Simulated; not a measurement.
**Single-point calculation of GdSCl**

The run: single-point calculation of GdSCl (slab, 3 atoms in the cell). Method and program: DFT, PBE, dispersion d3bj, plane waves, PAW, spin-polarised.

Some settings of this run were made unusual or wrong on purpose. Figures and captions count atoms from 1; the log counts them from 0 in places.

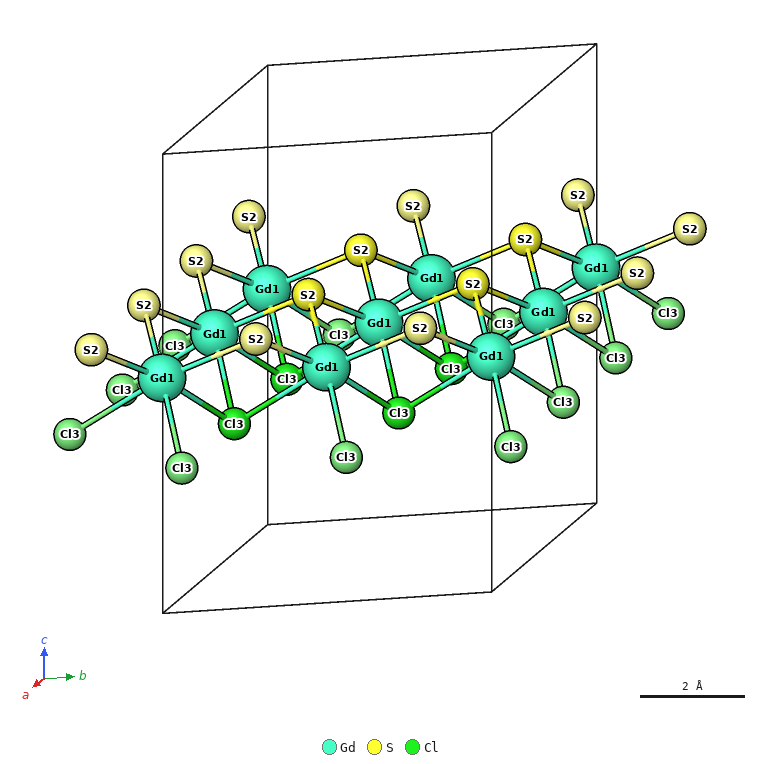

*The input geometry (ball-and-stick view of the 2 × 2 repeat of the cell, with the vacuum cut short, seen slightly off an axis; neighbours outside the cell are drawn fainter; atoms are numbered from 1 in the order of the input).*

Near neighbours in the crystal (not all of them lie inside the picture): Gd has 3 Cl at 2.27 to 2.33 Å and 3 S at 2.12 to 2.14 Å; S has 3 Gd at 2.12 to 2.14 Å; Cl has 3 Gd at 2.27 to 2.33 Å.

### Input
```yaml
crystal:
  lattice:
    - [3.40236779, 0.0, 0.0]
    - [-1.70118389, 2.80622565, 0.0]
    - [0.0, 0.0, 25.6]
  atoms:
    - { symbol: Gd, position: [-0.0021042828, -0.0042085656, 0.504563535], spin: 7.57 }
    - { symbol: S, position: [0.3374484931, 0.6748969863, 0.5412198972] }
    - { symbol: Cl, position: [0.6646557897, 0.3293115793, 0.4542165678] }
  periodic: [true, true, false]
basis:
  ecutwfc: 420
kpoints:
  mp_grid: { grid: [9, 9, 1] }
hamiltonian:
  xc: pbe
  dispersion: d3bj
scf:
  occupations: { method: gaussian, width: 0.02 }
  lower_state_search: "off"
  max_iter: 100
output:
  forces: true
  eigenvalues: true
  stress: true
magnetization:
  spin_polarized: true
```

Machine: 4 threads of Arm Neoverse V1, 24 GiB of memory available, shared host.

Run as:
```bash
dft run input.yaml --threads 4 --pin off --max-ram 10240MiB --backend cpu --events-out ev --progress --plain --runs-dir out
```

### Output
```
Warning: crystal.periodic: the lattice vector that does not repeat stood 0.000° off the slab's normal, 25.600 Å along it as the deck builds it. The run solves the slab on a vector along the normal, 28.255 Å long, with every atom where it was (on the deck's vector they left 23.37 Å outside them, and the widest stretch free of ions among them is 1.29 Å). A fractional position that the run reports is one of the run's cell, which starts as this one, and not of the deck's: it goes into a deck with that cell's vectors. The slab on that cell runs as it stands in a deck that lists each atom with its symbol and moment, types crystal.periodic and leaves out crystal.checkpoint, crystal.saddle_side, crystal.structure_sha256, crystal.space_group, crystal.setting, crystal.reduce_to_primitive, crystal.supercell, crystal.defects and each atom's wyckoff. Where those keys changed the vectors of the plane, lay the indices of each lattice_plane and lattice_line anew on these rows. Along the normal they count this vector already. An outside_sphere can name other atoms there (type this run's as sites). In the order of the run's atom list the slab is: crystal.lattice: [[3.40236779, 0.0, 0.0], [-1.70118389, 2.80622565, 0.0], [0.0, -0.0, 28.254570465279997]]; position: [-0.0021042828000000006, -0.0042085656, 0.45715883424497833]; position: [0.3374484931, 0.6748969863, 0.49037126171660234]; position: [0.6646557897, 0.3293115793, 0.4115420600702015];
crystal.periodic: the lattice vector that does not repeat stood 0.000° off the slab's normal, 25.600 Å along it as the deck builds it. The run solves the slab on a vector along the normal, 28.255 Å long, with every atom where it was (on the deck's vector they left 23.37 Å outside them, and the widest stretch free of ions among them is 1.29 Å). A fractional position that the run reports is one of the run's cell, which starts as this one, and not of the deck's: it goes into a deck with that cell's vectors. The slab on that cell runs as it stands in a deck that lists each atom with its symbol and moment, types crystal.periodic and leaves out crystal.checkpoint, crystal.saddle_side, crystal.structure_sha256, crystal.space_group, crystal.setting, crystal.reduce_to_primitive, crystal.supercell, crystal.defects and each atom's wyckoff. Where those keys changed the vectors of the plane, lay the indices of each lattice_plane and lattice_line anew on these rows. Along the normal they count this vector already. An outside_sphere can name other atoms there (type this run's as sites). In the order of the run's atom list the slab is: crystal.lattice: [[3.40236779, 0.0, 0.0], [-1.70118389, 2.80622565, 0.0], [0.0, -0.0, 28.254570465279997]]; position: [-0.0021042828000000006, -0.0042085656, 0.45715883424497833]; position: [0.3374484931, 0.6748969863, 0.49037126171660234]; position: [0.6646557897, 0.3293115793, 0.4115420600702015];
Engine: dft, aarch64-unknown-linux-gnu
Pseudopotentials: kind: paw
Pseudopotential: Gd, paw, valence charge 18, recommended cutoff 420 eV (normal), Gd.paw
Pseudopotential: S, paw, valence charge 6, recommended cutoff 420 eV (normal), S.paw
Pseudopotential: Cl, paw, valence charge 7, recommended cutoff 420 eV (normal), Cl.paw
Functional definition: PBE
  parameter kappa = 0.804
  parameter beta = 0.06672455060314922
  exchange = pbe_x(kappa = kappa, mu = beta*pi^2/3)
  correlation = pbe_c(beta = beta)
Crystal: 3 atoms, lattice volume = 269.769 Å³
Basis set: ecut = 420 eV, 5359 PW (Γ), exchange–correlation on 48×48×384 points (8 copies of the dense FFT grid, shifted against one another)
Bands: 24, of which v1, the nominal top of the filled ones, is band 16 counted from 1 (15 counted from 0)
Symmetry: 2 space group operations
Space group: Cm (ITA 8), of the structure as read, at distance tolerance 6.5e-5 Å
Magnetic group: BNS 8.32 (UNI 39), of the structure as read, at distance tolerance 6.5e-5 Å
k-points: 25 of 81 (time reversal used)
Non-local potential: Gd, projectors of the file, l = 0: 3, l = 1: 2, l = 2: 2, l = 3: 3
Non-local potential: S, projectors of the file, l = 0: 2, l = 1: 2, l = 2: 2
Non-local potential: Cl, projectors of the file, l = 0: 2, l = 1: 2, l = 2: 2
PAW form: soft (Blöchl's): semilocal exchange-correlation on the pseudo side does not see the compensation charge
PAW one-centre angular grid: Gd, 590 points (default); XC on 64 Gauss nodes
PAW one-centre angular grid: S, 110 points (default); XC on 64 Gauss nodes
PAW one-centre angular grid: Cl, 110 points (default); XC on 64 Gauss nodes
Initial density: superposition of atomic densities (neutral atoms: chi_scale 0, normalization atom)
Starting moments: Σ|m| = 7.57 μB on 1 of 3 sites
Initial wavefunctions: pseudopotential atomic-orbital guess
Functional: x = pbe(κ = 0.804, μ = 0.2195149727645171), c = pbe(β = 0.06672455060314922)
SCF iter   1: F=—  HF=-11311.909037 eV  |F-HF|=—  |Δ(HF+E_count)|=         —  Δρ=9.27e-2 (↑6.14e-2 ↓9.27e-2)  dr2=9.06e0  dr2_m=1.40e1  M=7.000 μB ∫|m|=7.077 μB  β_m=1.00  ethr=3.10e-3  ⟨swp⟩=19.6  Hψ=13674  notcnv=0
preconditioner: auto → none  [insulator: Δε(μ)=0.746 eV  Ē_g=12.805 eV  σ=0.020 eV  W_gap=1.00  n_scr=16 (ndim 8)  ℏωp=12.1 eV  f_vac=0.772  D(μ)=0.00/eV (n_scr^D=0)  ε∞_Penn≈1.9]
SCF iter   2: F=—  HF=-11307.550475 eV  |F-HF|=—  |Δ(HF+E_count)|=    4.36e0  Δρ=1.27e-2 (↑1.27e-2 ↓9.36e-3)  dr2=2.53e0  dr2_m=1.62e-1  M=7.000 μB ∫|m|=7.007 μB  β_m=1.00  ethr=3.10e-3  ⟨swp⟩=6.5  Hψ=4564  notcnv=0  defer=110
SCF iter   3: F=—  HF=-11309.541451 eV  |F-HF|=—  |Δ(HF+E_count)|=    1.99e0  Δρ=1.02e-2 (↑5.98e-3 ↓1.02e-2)  dr2=1.73e0  dr2_m=2.67e-2  M=7.000 μB ∫|m|=7.011 μB  β_m=1.00  ethr=3.10e-3  ⟨swp⟩=5.7  Hψ=3788  notcnv=0  defer=102
SCF iter   4: F=—  HF=-11310.444140 eV  |F-HF|=—  |Δ(HF+E_count)|=   9.03e-1  Δρ=3.57e-3 (↑3.44e-3 ↓3.57e-3)  dr2=1.01e-1  dr2_m=7.91e-4  M=7.000 μB ∫|m|=7.014 μB  β_m=1.00  ethr=3.10e-3  ⟨swp⟩=4.3  Hψ=3154  notcnv=0  defer=108
SCF iter   5: F=—  HF=-11311.094593 eV  |F-HF|=—  |Δ(HF+E_count)|=   6.50e-1  Δρ=1.55e-3 (↑1.37e-3 ↓1.55e-3)  dr2=2.54e-2  dr2_m=2.20e-4  M=7.000 μB ∫|m|=7.011 μB  β_m=0.30  ethr=3.27e-4  ⟨swp⟩=4.3  Hψ=3360  notcnv=0  defer=108
SCF iter   6: F=—  HF=-11311.422692 eV  |F-HF|=—  |Δ(HF+E_count)|=   3.28e-1  Δρ=8.32e-4 (↑8.32e-4 ↓8.20e-4)  dr2=3.92e-3  dr2_m=2.21e-4  M=7.000 μB ∫|m|=7.014 μB  β_m=1.00  ethr=8.19e-5  ⟨swp⟩=4.5  Hψ=3330  notcnv=0  defer=108
SCF iter   7: F=—  HF=-11311.583650 eV  |F-HF|=—  |Δ(HF+E_count)|=   1.61e-1  Δρ=4.99e-4 (↑4.44e-4 ↓4.99e-4)  dr2=6.20e-3  dr2_m=4.37e-5  M=7.000 μB ∫|m|=7.015 μB  β_m=1.00  ethr=1.26e-5  ⟨swp⟩=4.8  Hψ=3654  notcnv=0  defer=108
SCF iter   8: F=—  HF=-11311.661542 eV  |F-HF|=—  |Δ(HF+E_count)|=   7.79e-2  Δρ=1.34e-4 (↑7.54e-5 ↓1.34e-4)  dr2=6.38e-5  dr2_m=9.35e-6  M=7.000 μB ∫|m|=7.016 μB  β_m=1.00  ethr=1.26e-5  ⟨swp⟩=3.5  Hψ=2681  notcnv=0  defer=108
SCF iter   9: F=—  HF=-11311.701363 eV  |F-HF|=—  |Δ(HF+E_count)|=   3.98e-2  Δρ=1.27e-4 (↑1.27e-4 ↓9.20e-5)  dr2=8.91e-5  dr2_m=7.34e-6  M=7.000 μB ∫|m|=7.016 μB  β_m=0.30  ethr=2.06e-7  ⟨swp⟩=4.5  Hψ=4085  notcnv=0  defer=108
Mixer restart at iter 9: flushing history
spin-set hold released at iteration 9 (site moments contracting): the magnetisation degrees of freedom join the quasi-Newton model from the next iteration; the mixer history was flushed
SCF iter  10: F=—  HF=-11311.721371 eV  |F-HF|=—  |Δ(HF+E_count)|=   2.00e-2  Δρ=7.22e-5 (↑5.36e-5 ↓7.22e-5)  dr2=1.10e-5  dr2_m=7.60e-6  M=7.000 μB ∫|m|=7.016 μB  β_m=0.65  ethr=2.06e-7  ⟨swp⟩=4.0  Hψ=3034  notcnv=0  defer=107
SCF iter  11: F=—  HF=-11311.743666 eV  |F-HF|=—  |Δ(HF+E_count)|=   2.23e-2  Δρ=8.70e-4 (↑8.70e-4 ↓6.93e-4)  dr2=7.43e-3  dr2_m=5.39e-5  M=7.000 μB ∫|m|=7.019 μB  β_m=0.44  ethr=3.55e-8  ⟨swp⟩=6.7  Hψ=5531  notcnv=0  defer=107
SCF iter  12: F=—  HF=-11311.741670 eV  |F-HF|=—  |Δ(HF+E_count)|=   2.00e-3  Δρ=5.95e-5 (↑5.95e-5 ↓5.08e-5)  dr2=2.87e-5  dr2_m=5.31e-6  M=7.000 μB ∫|m|=7.017 μB  β_m=0.53  ethr=3.55e-8  ⟨swp⟩=6.1  Hψ=5347  notcnv=0  defer=107
SCF iter  13: F=—  HF=-11311.741681 eV  |F-HF|=—  |Δ(HF+E_count)|=   1.09e-5  Δρ=4.32e-5 (↑3.86e-5 ↓4.32e-5)  dr2=9.45e-5  dr2_m=1.42e-6  M=7.000 μB ∫|m|=7.017 μB  β_m=0.53  ethr=3.55e-8  ⟨swp⟩=4.5  Hψ=3006  notcnv=0  defer=107
SCF iter  14: F=—  HF=-11311.741678 eV  |F-HF|=—  |Δ(HF+E_count)|=   2.93e-6  Δρ=3.70e-5 (↑3.70e-5 ↓2.77e-5)  dr2=7.19e-5  dr2_m=8.46e-7  M=7.000 μB ∫|m|=7.017 μB  β_m=0.44  ethr=3.55e-8  ⟨swp⟩=4.7  Hψ=3139  notcnv=0  defer=107
SCF iter  15: F=—  HF=-11311.741670 eV  |F-HF|=—  |Δ(HF+E_count)|=   8.26e-6  Δρ=1.95e-5 (↑1.95e-5 ↓1.32e-5)  dr2=9.98e-6  dr2_m=2.61e-7  M=7.000 μB ∫|m|=7.017 μB  β_m=0.41  ethr=3.55e-8  ⟨swp⟩=3.3  Hψ=2212  notcnv=0  defer=107
SCF iter  16: F=—  HF=-11311.741668 eV  |F-HF|=—  |Δ(HF+E_count)|=   1.44e-6  Δρ=6.64e-6 (↑6.64e-6 ↓4.32e-6)  dr2=6.69e-7  dr2_m=3.87e-8  M=7.000 μB ∫|m|=7.017 μB  β_m=0.59  ethr=3.22e-8  ⟨swp⟩=2.8  Hψ=1682  notcnv=0  defer=107
iter 17 met the thresholds in force, and the SCF goes on: an eigenvalue changes by 1.90 meV, over its tolerance of 0.50 meV (output.eigenvalues, Limitations)
SCF iter  17: F=-11311.741668 eV  HF=-11311.741668 eV  |F-HF|=2.69e-8  |Δ(HF+E_count)|=   3.67e-8  Δρ=1.86e-6 (↑1.79e-6 ↓1.86e-6)  dr2=3.47e-8  dr2_m=2.50e-9  M=7.000 μB ∫|m|=7.017 μB  β_m=0.46  ethr=3.23e-10  ⟨swp⟩=22.2  Hψ=13650  notcnv=0
iter 18 met the thresholds in force, and the SCF goes on: an eigenvalue changes by 1.25 meV, over its tolerance of 0.50 meV (output.eigenvalues, Limitations)
SCF iter  18: F=-11311.741668 eV  HF=-11311.741668 eV  |F-HF|=1.73e-8  |Δ(HF+E_count)|=   3.24e-9  Δρ=1.23e-6 (↑1.12e-6 ↓1.23e-6)  dr2=2.06e-8  dr2_m=9.30e-10  M=7.000 μB ∫|m|=7.017 μB  β_m=1.00  ethr=1.12e-10  ⟨swp⟩=4.7  Hψ=4664  notcnv=0
Mixer restart at iter 18: flushing history
SCF iter  19: F=-11311.741668 eV  HF=-11311.741668 eV  |F-HF|=3.71e-7  |Δ(HF+E_count)|=   5.59e-8  Δρ=2.63e-6 (↑2.63e-6 ↓1.87e-6)  dr2=3.86e-7  dr2_m=8.02e-10  M=7.000 μB ∫|m|=7.017 μB  β_m=1.00  ethr=6.64e-11  ⟨swp⟩=3.4  Hψ=2727  notcnv=0  κ⁻¹=1.0e0(r=1)
SCF iter  20: F=-11311.741668 eV  HF=-11311.741668 eV  |F-HF|=1.77e-8  |Δ(HF+E_count)|=   5.52e-8  Δρ=7.44e-7 (↑7.44e-7 ↓7.35e-7)  dr2=1.85e-8  dr2_m=5.87e-11  M=7.000 μB ∫|m|=7.017 μB  ethr=6.64e-11  ⟨swp⟩=4.6  Hψ=7274  notcnv=0
SCF 1 converged in 20 iterations: F = -11311.741668 eV  dr2 = 1.85e-8
  greatest PAW one-centre occupation: 1.001 electrons in one spin orbital (limit 2), on the Gd atom at site 0 (counted from 0), in its partial waves of l = 0
```

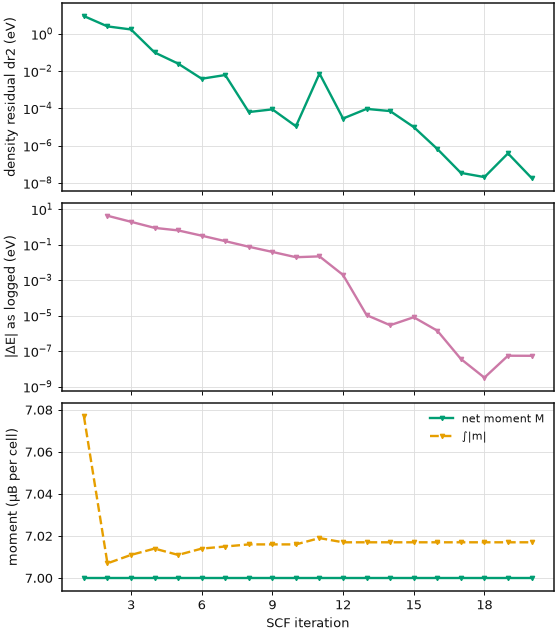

*Convergence of the self-consistent field: density residual dr2, size of the energy change and magnetic moment against the SCF iteration.*

The residual falls unevenly and jumps up by a factor of two or more 3 times on the way down. The net moment stays at 7.0 μB per cell.

```
SCF converged after 20 iterations
an eigenvalue changed by more than its tolerance at an iteration that met the thresholds in force, so the SCF went on 2 times, its first undamped step at iteration 18: the last check found none over its tolerance
Magnetization: 7.0000 μB (19.0000 up, 12.0000 down)
Absolute magnetization: 7.0174 μB (∫|ρ↑−ρ↓|, with the PAW one-centre terms)
Spin contamination: 0.0131 ħ² per cell (⟨S²⟩ above its minimum at these occupations)
Per-site moments (μB) at R_I (Å): [(6.48158974992519, 0.8762476525481019), (0.023239755158006324, 0.8762476525481019), (0.04377170650705071, 0.9369484300250558)]
Free energy (F): -11311.741668 eV
Harris-Foulkes:  -11311.741668 eV  (|F-HF|=1.77e-8)
Internal energy: -11311.741668 eV  (E = F + TS)
E sigma→0 (E₀):  -11311.741668 eV
Fermi energy:    -4.225480 eV
--- Per-component energies (eV) ---
  E_band       = -482.476243
  E_kinetic    = 729.732151
  E_local      = -57073.678353  (includes V_loc(G=0)·N_el)
  E_nonlocal   = 341.283968
  E_hartree    = 28057.273466
  E_xc         = -457.734001
  E_vxc        = -489.187865  (∫ρ·V_xc dr)
  E_paw        = -7708.001160  (= ΣΔE_a)
  E_vpaw       = -105.172971  (= ΣTr[D̂ρ^β])
  E_aug_tail   = 0.000093  (compensation charges beyond the density's cutoff)
  E_ewald      = 24800.335562
  E_disp       = -0.953395  (pairwise vdW)
  E_smearing   = -0.000000  (= −TS)
  E_closure    = 0.000000  (closes the sum)
  Σ components = -11311.741668   (vs F -11311.741668, Δ=0.00e0)
--- Forces (eV/Å), atoms counted from 1 ---
  atom   1  Gd     0.00000000     0.03688420    -2.61981600
  atom   2  S      0.00000000     0.83842502    11.79126740
  atom   3  Cl    -0.00000000    -0.87530493    -9.17131069
  max |Σ_I F_I| component: 1.41e-4 eV/Å
--- 2D stress c σ (N/m, compression-positive) ---
       61.074286       0.000000       0.000000
        0.000000      65.129723       0.000000
        0.000000       0.000000       0.000000
  P = ½ c Tr σ = 63.1020 N/m
--- Band table (eV; the first three rows and the last of 50) ---
  k-point 0 ↑: bands = ["-48.3675", "-27.3836", "-26.0685", "-25.9431", "-21.5886", "-16.6744", "-11.3420", "-11.1221", "-10.8378", "-9.3016", "-8.6594", "-8.5459", "-7.4362", "-7.3310", "-7.3055", "-7.1855", "-5.7400", "-5.2666", "-5.1015", "-2.9726", "-2.2567 (-2.2567°)", "-0.9432 (-0.9444°)", "-0.4222", "-0.0183"]
  k-point 1 ↑: bands = ["-48.3406", "-27.2909", "-26.3904", "-26.1415", "-21.2865", "-16.7580", "-11.5396", "-10.9627", "-10.5273", "-9.0613", "-8.6362", "-8.6243", "-7.4257", "-7.3396", "-7.2857", "-7.1909", "-5.9601", "-5.6116", "-5.3332", "-2.4484", "-2.3508", "-0.7012 (-0.7025°)", "-0.2223", "0.4422"]
  k-point 2 ↑: bands = ["-48.2717", "-27.3555", "-26.9557", "-26.3197", "-20.9657", "-16.7670", "-11.4079", "-10.6664", "-10.3219", "-9.2363", "-8.4739", "-8.3127", "-7.4074", "-7.3810", "-7.2279", "-7.2188", "-6.6150", "-5.9422", "-5.3731", "-2.4863", "-1.2503 (-1.2503°)", "-0.2843 (-0.2845°)", "0.3297", "0.7754"]
  k-point 24 ↓: bands = ["-45.3166", "-26.5945", "-25.4850", "-24.4913", "-20.3126", "-15.6611", "-11.0128", "-10.0091", "-9.3040", "-8.7496", "-6.8770", "-6.2332", "-3.1416", "-2.9704", "-2.7060", "-2.5098", "-2.3442", "-2.2606", "-1.7483", "-0.6820", "0.2116", "0.7264 (0.7264°)", "1.6688", "2.5464"]
  ° read free of the cell's end (the report's vacuum.weakly_bound_levels)
```

### Outcome

| quantity | value |
| --- | --- |
| outcome | converged |
| electrons treated | 31 |
| free energy | −11311.7417 eV |
| Fermi energy | −4.225 eV |
| gap on the k-point mesh | 1.75 eV |
| net moment of the cell | 7.00 μB |
| integrated absolute moment | 7.02 μB |
| largest force (length of the vector) | 11.821 eV/Å |
| wall time | 22 s (CPU time 87 s) |
| peak memory | 0.68 GiB |

A setting was made wrong on purpose: a lattice far too small (`crystal.lattice`). The atoms are squeezed together and the pressure is enormous. The program still converged, but the numbers can't be taken as results for the intended system.
